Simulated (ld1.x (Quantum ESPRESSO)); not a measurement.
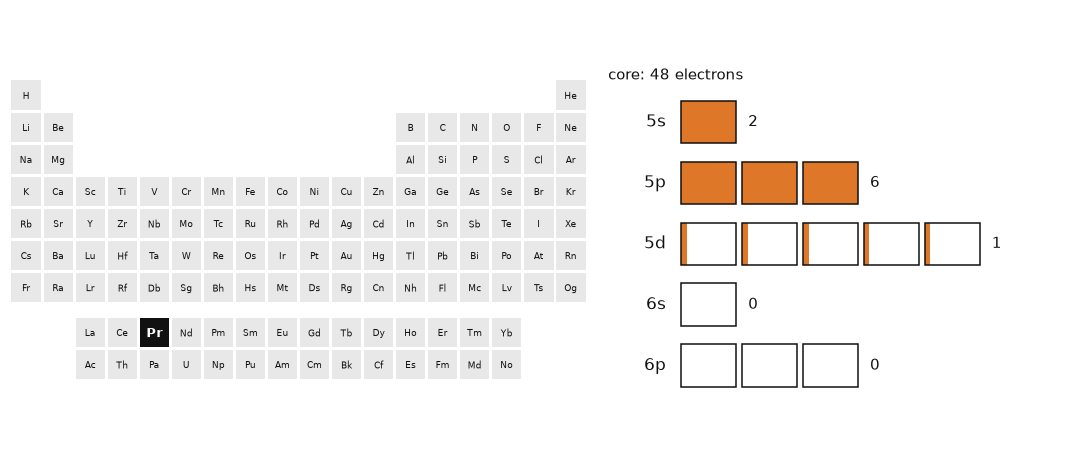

Left, the place of praseodymium in the periodic table; right, the valence shells of the reference configuration: a box for each of the 2l + 1 orbitals, shaded by the share of the shell that is filled, with the electron count at the right.

Pr: pseudopotential generation (part 1 of 2)

Praseodymium (Pr, Z = 59), core [Kr] 4d10 4f2, reference valence 5s2 5p6 5d1 6s0 6p0 (an ion of charge +2), valence charge 11. Computed at this level: PAW potential, LDA (PZ), fully relativistic, made with ld1.x (Quantum ESPRESSO) 7.5.

Log:
```
     Program LD1 v.7.5
     --------------------------- All-electron run ----------------------------

     Pr
     dirac relativistic calculation

     atomic number is 59.00
     dft =PZ   lsd =0 sic =0 latt =0  beta=0.20 tr2=1.0E-14
     Exchange-correlation= PZ
                           (   1   1   0   0   0   0   0)
     mesh =1255 r(mesh) =  99.23220 a.u. xmin = -7.00 dx = 0.01250
     1 Ry =  13.60569312 eV, c = 137.03599908

     n l j   nl                  e(Ry)          e(Ha)          e(eV)
     Spin orbit split results
     1 0 0.5 1S 1( 2.00)     -3069.0572     -1534.5286    -41756.6505
     2 0 0.5 2S 1( 2.00)      -494.8186      -247.4093     -6732.3498
     2 1 0.5 2P 1( 2.00)      -467.9165      -233.9583     -6366.3288
     2 1 1.5 2P 1( 4.00)      -432.5196      -216.2598     -5884.7283
     3 0 0.5 3S 1( 2.00)      -107.9138       -53.9569     -1468.2425
     3 1 0.5 3P 1( 2.00)       -96.4514       -48.2257     -1312.2886
     3 1 1.5 3P 1( 4.00)       -89.4438       -44.7219     -1216.9442
     4 0 0.5 4S 1( 2.00)       -22.5885       -11.2942      -307.3319
     4 1 0.5 4P 1( 2.00)       -18.2948        -9.1474      -248.9134
     4 1 1.5 4P 1( 4.00)       -16.7668        -8.3834      -228.1240
     3 2 1.5 3D 1( 4.00)       -69.3705       -34.6852      -943.8337
     3 2 2.5 3D 1( 6.00)       -67.8590       -33.9295      -923.2688
     5 0 0.5 5S 1( 2.00)        -4.0646        -2.0323       -55.3014
     5 1 0.5 5P 1( 2.00)        -2.8787        -1.4394       -39.1671
     5 1 1.5 5P 1( 4.00)        -2.6524        -1.3262       -36.0883
     4 2 1.5 4D 1( 4.00)        -9.6984        -4.8492      -131.9534
     4 2 2.5 4D 1( 6.00)        -9.4288        -4.7144      -128.2848
     4 3 2.5 4F 1( 0.86)        -1.4503        -0.7252       -19.7328
     4 3 3.5 4F 1( 1.14)        -1.4212        -0.7106       -19.3364
     5 2 1.5 5D 1( 0.40)        -1.1255        -0.5627       -15.3128
     5 2 2.5 5D 1( 0.60)        -1.1048        -0.5524       -15.0312
     6 0 0.5 6S 1( 0.00)        -1.0400        -0.5200       -14.1495
     6 1 0.5 6P 1( 0.00)        -0.7742        -0.3871       -10.5338
     6 1 1.5 6P 1( 0.00)        -0.7393        -0.3697       -10.0592
     Averaged results
     1 0     1S 1( 2.00)     -3069.0572     -1534.5286    -41756.6505
     2 0     2S 1( 2.00)      -494.8186      -247.4093     -6732.3498
     2 1     2P 1( 6.00)      -444.3185      -222.1593     -6045.2618
     3 0     3S 1( 2.00)      -107.9138       -53.9569     -1468.2425
     3 1     3P 1( 6.00)       -91.7796       -45.8898     -1248.7257
     4 0     4S 1( 2.00)       -22.5885       -11.2942      -307.3319
     4 1     4P 1( 6.00)       -17.2761        -8.6381      -235.0538
     3 2     3D 1(10.00)       -68.4636       -34.2318      -931.4947
     5 0     5S 1( 2.00)        -4.0646        -2.0323       -55.3014
     5 1     5P 1( 6.00)        -2.7279        -1.3639       -37.1146
     4 2     4D 1(10.00)        -9.5366        -4.7683      -129.7522
     4 3     4F 1( 2.00)        -1.4337        -0.7168       -19.5063
     5 2     5D 1( 1.00)        -1.1131        -0.5565       -15.1438
     6 0     6S 1( 0.00)        -1.0400        -0.5200       -14.1495
     6 1     6P 1( 0.00)        -0.7510        -0.3755       -10.2174

     final scf error:  8.6E-15 reached in  26 iterations

     Etot =  -18470.356547 Ry,   -9235.178274 Ha, -251302.003055 eV

     Ekin =   19863.959013 Ry,    9931.979506 Ha,  270262.930533 eV
     Encl =  -45005.479612 Ry,  -22502.739806 Ha, -612330.744449 eV
     Eh   =    7089.620220 Ry,    3544.810110 Ha,   96459.197073 eV
     Exc  =    -418.456168 Ry,    -209.228084 Ha,   -5693.386212 eV

     normalization and overlap integrals

     s(1S/1S) =  1.000000  <r> =   0.0241  <r2> =    0.0008  r(max) =   0.0153
     s(2S/2S) =  1.000000  <r> =   0.1026  <r2> =    0.0125  r(max) =   0.0872
     s(2P/2P) =  1.000000  <r> =   0.0861  <r2> =    0.0091  r(max) =   0.0670
     s(2P/2P) =  1.000000  <r> =   0.0924  <r2> =    0.0104  r(max) =   0.0723
     s(3S/3S) =  1.000000  <r> =   0.2724  <r2> =    0.0849  r(max) =   0.2491
     s(3P/3P) =  1.000000  <r> =   0.2620  <r2> =    0.0798  r(max) =   0.2369
     s(3P/3P) =  1.000000  <r> =   0.2743  <r2> =    0.0872  r(max) =   0.2491
     s(4S/4S) =  1.000000  <r> =   0.6217  <r2> =    0.4364  r(max) =   0.5755
     s(4P/4P) =  1.000000  <r> =   0.6389  <r2> =    0.4646  r(max) =   0.5901
     s(4P/4P) =  1.000000  <r> =   0.6668  <r2> =    0.5058  r(max) =   0.6126
     s(3D/3D) =  1.000000  <r> =   0.2454  <r2> =    0.0710  r(max) =   0.1989
     s(3D/3D) =  1.000000  <r> =   0.2493  <r2> =    0.0732  r(max) =   0.2014
     s(5S/5S) =  1.000000  <r> =   1.4772  <r2> =    2.4516  r(max) =   1.3297
     s(5P/5P) =  1.000000  <r> =   1.6516  <r2> =    3.0864  r(max) =   1.4513
     s(5P/5P) =  1.000000  <r> =   1.7334  <r2> =    3.3995  r(max) =   1.5257
     s(4D/4D) =  1.000000  <r> =   0.7177  <r2> =    0.5978  r(max) =   0.6281
     s(4D/4D) =  1.000000  <r> =   0.7276  <r2> =    0.6142  r(max) =   0.6360
     s(4F/4F) =  1.000000  <r> =   1.0261  <r2> =    1.3714  r(max) =   0.6770
     s(4F/4F) =  1.000000  <r> =   1.0368  <r2> =    1.4022  r(max) =   0.6770
     s(5D/5D) =  1.000000  <r> =   2.4748  <r2> =    7.0767  r(max) =   2.0339
     s(5D/5D) =  1.000000  <r> =   2.5127  <r2> =    7.2923  r(max) =   2.0595
     s(6S/6S) =  1.000000  <r> =   3.5840  <r2> =   14.3270  r(max) =   3.2706
     s(6P/6P) =  1.000000  <r> =   4.2036  <r2> =   19.7591  r(max) =   3.7999
     s(6P/6P) =  1.000000  <r> =   4.3663  <r2> =   21.3115  r(max) =   3.9947

     ------------------------ End of All-electron run ------------------------

     --------------------- Generating PAW atomic setup --------------------

      Generating local potential from pseudized AE potential:
      Matching radius rcloc =   2.6000
      Enforcing V''(0)=0 (lloc=-2)

      Local pseudo, rcloc= 2.579 Estimated cut-off energy=     4.66 Ry

      Computing core charge for nlcc:

       r > 1.10 : true rho core
      Core charge pseudized with two Bessel functions
      Integrated core pseudo-charge :  21.87

     Fully relativistic calculation: |psi|^2

     Wfc 5S LC norm =  0.99977576 SC norm =  0.00022423 missing  0.00000001
     Speed at rcutus      0.445 a.u.,  v/c =  0.003248,  (v/c)^2 = -0.00001055

     Wfc 6S LC norm =  0.99995608 SC norm =  0.00004192 missing  0.00000199
     Speed at rcutus      0.548 a.u.,  v/c =  0.004001,  (v/c)^2 =  0.00001601

     Wfc 5P LC norm =  0.99982026 SC norm =  0.00017971 missing  0.00000003
     Speed at rcutus      0.203 a.u.,  v/c =  0.001485,  (v/c)^2 = -0.00000220

     Wfc 5P LC norm =  0.99983593 SC norm =  0.00016397 missing  0.00000010
     Speed at rcutus      0.217 a.u.,  v/c =  0.001585,  (v/c)^2 = -0.00000251

     Wfc 6P LC norm =  0.99996671 SC norm =  0.00003301 missing  0.00000028
     Speed at rcutus      0.496 a.u.,  v/c =  0.003618,  (v/c)^2 =  0.00001309

     Wfc 6P LC norm =  0.99996860 SC norm =  0.00002796 missing  0.00000345
     Speed at rcutus      0.471 a.u.,  v/c =  0.003434,  (v/c)^2 =  0.00001179

     Wfc 5D LC norm =  0.99992019 SC norm =  0.00007974 missing  0.00000007
     Speed at rcutus      0.533 a.u.,  v/c =  0.003892,  (v/c)^2 =  0.00001515

     Wfc 5D LC norm =  0.99992260 SC norm =  0.00007571 missing  0.00000168
     Speed at rcutus      0.545 a.u.,  v/c =  0.003979,  (v/c)^2 =  0.00001583
      Wfc-us  5S rcutus= 2.393  Estimated cut-off energy=     9.70 Ry
      Wfc-us  6S rcutus= 2.393  Estimated cut-off energy=    19.71 Ry
      Wfc-us  5P rcutus= 3.230  Estimated cut-off energy=     8.58 Ry
      Wfc-us  5P rcutus= 3.230  Estimated cut-off energy=     8.50 Ry
      Wfc-us  6P rcutus= 3.230  Estimated cut-off energy=     6.73 Ry
      Wfc-us  6P rcutus= 3.230  Estimated cut-off energy=    16.08 Ry
      Wfc-us  5D rcutus= 2.850  Estimated cut-off energy=    14.26 Ry
      Wfc-us  5D rcutus= 2.850  Estimated cut-off energy=    14.23 Ry
      Wfc-us  5D rcutus= 2.850  Estimated cut-off energy=    17.37 Ry
      Wfc-us  5D rcutus= 2.850  Estimated cut-off energy=    17.01 Ry

     Required augmentation: PSQ   radius:    3.250000

     Q pseudized with Bessel functions
     Expected ecutrho=     107.6797 due to l1=  2   l2=  2

     Estimated PAW energy = -471.913645 Ryd

     The PAW screened D coefficients
     0.79479     0.91454     0.00000     0.00000     0.00000     0.00000
     0.00000     0.00000     0.00000     0.00000
     0.91454     0.40619     0.00000     0.00000     0.00000     0.00000
     0.00000     0.00000     0.00000     0.00000
     0.00000     0.00000    -1.92711     0.00000    -0.58005     0.00000
     0.00000     0.00000     0.00000     0.00000
     0.00000     0.00000     0.00000    -1.51246     0.00000     0.50805
     0.00000     0.00000     0.00000     0.00000
     0.00000     0.00000    -0.58005     0.00000     0.09927     0.00000
     0.00000     0.00000     0.00000     0.00000
     0.00000     0.00000     0.00000     0.50805     0.00000     0.06513
     0.00000     0.00000     0.00000     0.00000
     0.00000     0.00000     0.00000     0.00000     0.00000     0.00000
    -0.34182     0.00000    -0.23796     0.00000
     0.00000     0.00000     0.00000     0.00000     0.00000     0.00000
     0.00000    -0.30502     0.00000    -0.21489
     0.00000     0.00000     0.00000     0.00000     0.00000     0.00000
    -0.23796     0.00000    -0.16320     0.00000
     0.00000     0.00000     0.00000     0.00000     0.00000     0.00000
     0.00000    -0.21489     0.00000    -0.14835

     The PAW descreened D coefficients (US)
    -1.86814    -1.10907     0.00000     0.00000     0.00000     0.00000
     0.00000     0.00000     0.00000     0.00000
    -1.10907     0.46969     0.00000     0.00000     0.00000     0.00000
     0.00000     0.00000     0.00000     0.00000
     0.00000     0.00000     0.29056     0.00000     0.54181     0.00000
     0.00000     0.00000     0.00000     0.00000
     0.00000     0.00000     0.00000     0.27236     0.00000    -0.74899
     0.00000     0.00000     0.00000     0.00000
     0.00000     0.00000     0.54181     0.00000     0.36719     0.00000
     0.00000     0.00000     0.00000     0.00000
     0.00000     0.00000     0.00000    -0.74899     0.00000    -3.19247
     0.00000     0.00000     0.00000     0.00000
     0.00000     0.00000     0.00000     0.00000     0.00000     0.00000
    -0.06851     0.00000    -0.03362     0.00000
     0.00000     0.00000     0.00000     0.00000     0.00000     0.00000
     0.00000    -0.07955     0.00000    -0.02900
     0.00000     0.00000     0.00000     0.00000     0.00000     0.00000
    -0.03362     0.00000    -0.00305     0.00000
     0.00000     0.00000     0.00000     0.00000     0.00000     0.00000
     0.00000    -0.02900     0.00000    -0.00573

     ------------------- End of pseudopotential generation -------------------
```

(Continued in part 2.) Outcome of the run: generated.

Timing: the calculation behind this took 4.1 s of wall time on one thread (processor not recorded).
